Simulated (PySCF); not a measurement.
C5H14N2OSi

Input file:

```
{"job": {"kind": "nmr", "xc": "PBE0", "basis": "pcSseg-1"}, "charge": 0, "multiplicity": 1}
C      3.417880    -0.401004    -0.466449
C      2.288036     0.457257     0.081174
O      1.059157    -0.071462    -0.360727
C     -0.074030     0.615481     0.136163
C     -0.434527     0.281305     1.605618
C     -1.891204    -0.197192     1.439421
Si    -1.748441    -0.119716    -0.471427
N     -3.047013     0.746521    -1.203315
N     -1.449568    -1.453633    -1.510917
H      4.378273     0.013473    -0.171076
H      3.332619    -1.414845    -0.084040
H      3.360504    -0.435376    -1.551004
H      2.391860     1.496788    -0.273524
H      2.325311     0.474869     1.181484
H      0.068719     1.696951    -0.006053
H      0.205731    -0.525211     1.961991
H     -0.332127     1.130029     2.281723
H     -2.601832     0.499233     1.879567
H     -2.072796    -1.167764     1.895134
H     -3.044151     0.840484    -2.205054
H     -3.381442     1.590679    -0.770031
H     -2.189248    -2.106037    -1.709817
H     -0.566464    -1.923844    -1.395824
```

Run with:

```sh
OMP_NUM_THREADS=1 python probes_run.py task.json out
```

Geometry: GFN2-xTB.

Level of theory: PySCF, PBE0/pcSseg-1, SCF density, gas phase, non-relativistic.

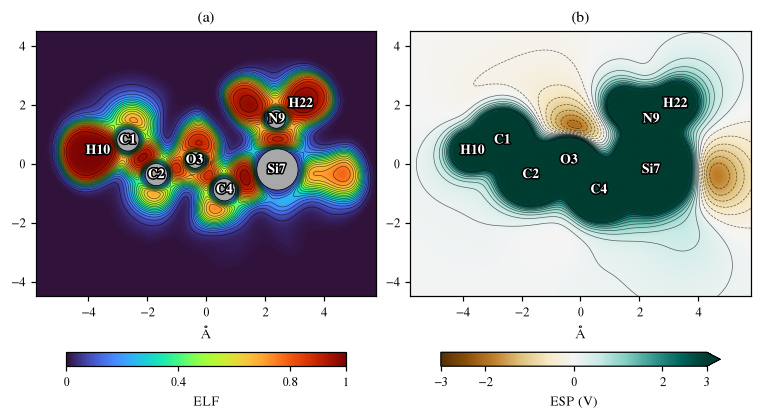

Figure 1. (a) electron localisation function; (b) molecular electrostatic potential on the plane of atoms C2, O3 and C4. Grey discs cover the atomic cores in the ELF map.

Q: What do the fields say about this system?

A: The section cuts through C, O, Si, N and H sites.
C–O (1.41 Å): the ELF peaks at about 0.90 between the atoms (a polar covalent bond).
C–C (1.52 Å): the ELF peaks at about 0.95 between the atoms, as expected for localised, covalent bonding.
Si–N (1.72 Å): the ELF peaks at about 0.90 between the atoms (a shared but strongly polarised pair).
C–Si (1.93 Å): the ELF peaks at about 0.95 between the atoms: a covalent bond.
N–H (1.01 Å): the ELF climbs to about 1 towards the hydrogen, as it does in any bond to H: an ordinary covalent bond to hydrogen.
The ELF also peaks beside O3, away from the bonds: lone-pair regions.
In this plane, outside the dense part of the molecule, the potential is most negative (−2.0 V) near O3.

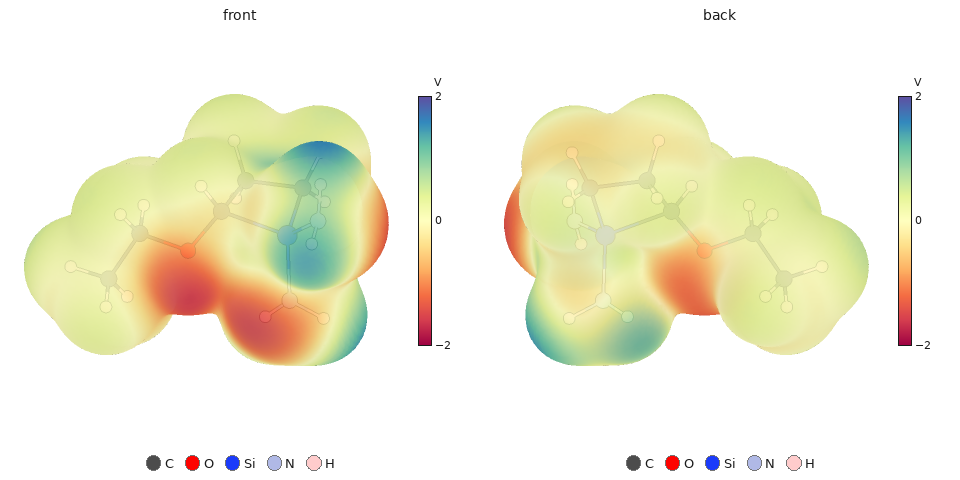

Figure 2. The electrostatic potential painted on the density surface at 0.002 e/bohr³, seen from the front and from behind; red is negative and blue positive.

Q: Where is the surface potential most negative and most positive?

A: The most negative region (about −1.6 V) lies over O3 and N9, the most positive (about +1.5 V) over H21.

Q: How polar is the molecule by this calculation?

A: Its dipole moment is 0.65 D.

The PBE0/pcSseg-1 NMR shielding run behind this (23 atoms in its input) took 1.8 min (wall time) on one thread of Arm Neoverse N1, with a peak memory of 1 GiB. The host was shared, so the time is rough.
